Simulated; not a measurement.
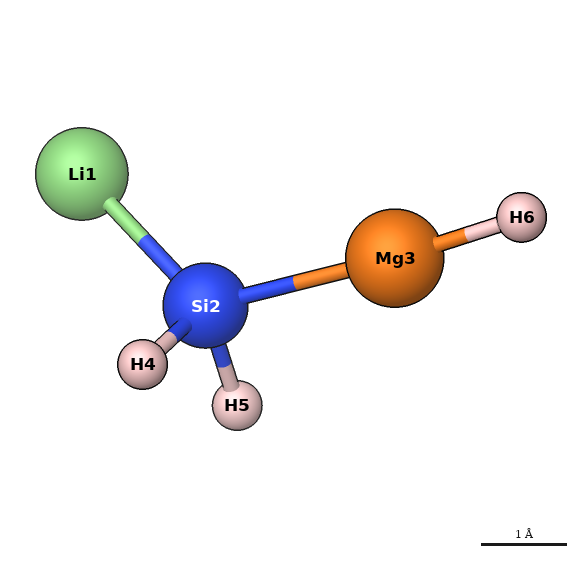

The atoms are numbered. The computed structure is the end point of a PBE0-D4/def2-TZVP optimisation. No frequency run is at hand to confirm it as a minimum.

What are the angles Li1–Si2–Mg3, Li1–Si2–H4, Mg3–Si2–H4, H4–Si2–H5, Si2–Mg3–H6?

| angle | degrees |
| --- | --- |
| Li1–Si2–Mg3 | 126.5 |
| Li1–Si2–H4 | 111.1 |
| Mg3–Si2–H4 | 101.9 |
| H4–Si2–H5 | 101.1 |
| Si2–Mg3–H6 | 176.4 |

The PBE0-D4/def2-TZVP relaxation behind this (6 atoms in its input) took 21 s on 2 threads of Arm Neoverse V2. The host was shared with other jobs. The program was a development build.
